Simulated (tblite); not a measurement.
## Run report: C$_{4}$H$_{9}$GeOP, relaxed scan

- system: C$_{4}$H$_{9}$GeOP
- method: GFN2-xTB relaxed scan under a harmonic restraint, gas phase (tblite 0.8.0)

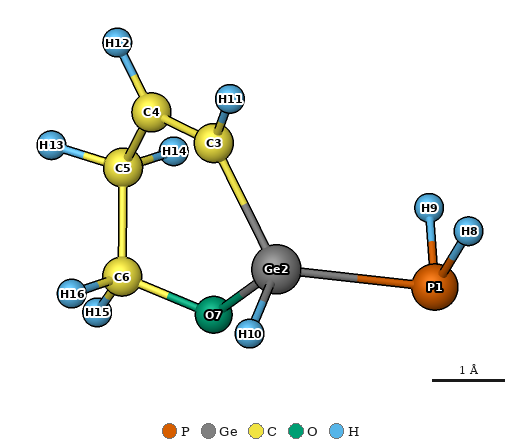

**Figure 1.** The input geometry (ball-and-stick view, seen at a tilt; atoms are numbered from 1 in the order of the input). Sticks mark near contacts.

**Input**
```
{"job": {"xc": "GFN2-xTB", "basis": "xTB", "coordinate": [["t", [8, 1, 7, 0], 0.3333333333333333], ["t", [1, 7, 8, 0], 0.3333333333333333], ["t", [7, 8, 1, 0], 0.3333333333333333]], "kind": "drive"}, "charge": 0, "multiplicity": 1}
P      3.247651    -0.101696     0.088443
Ge     1.162830     0.876481     0.208756
C     -0.173725     0.744114    -1.232268
C     -1.224770    -0.052876    -1.092963
C     -1.499678    -0.894458     0.117060
C     -1.022610    -0.248700     1.418493
O      0.373339    -0.096237     1.483404
H      3.570806     0.563984    -1.088971
H      2.741736    -1.196158    -0.603725
H      1.217543     2.330253     0.710691
H     -0.054021     1.323591    -2.136080
H     -1.958528    -0.130922    -1.890296
H     -2.571579    -1.085751     0.196934
H     -0.993002    -1.858030     0.004675
H     -1.300734    -0.885382     2.266067
H     -1.522858     0.720731     1.538369
```

The first line tells a small driver script what to run in tblite; the rest is the geometry in Å.

Run on 1 CPU thread, shared host.

Run as:
```bash
OMP_NUM_THREADS=1 python <driver script> task.json out
```

**What the program printed**
```
point  coordinate     E/eV
  0    -44.000     -589.04304
  1    -31.700     -588.61196
  2    -17.300     -588.10751
  3     -0.600     -587.80284
  4     17.400     -588.05820
  5     31.900     -588.59248
  6     44.000     -589.02824
  7     53.500     -589.19468
```

**Key numbers**

```csv
quantity,value
outcome,converged
wall time,3.9 s
peak memory,0.19 GiB
```

Hardware used: one thread of Arm Neoverse N1. The machine was shared with other jobs.
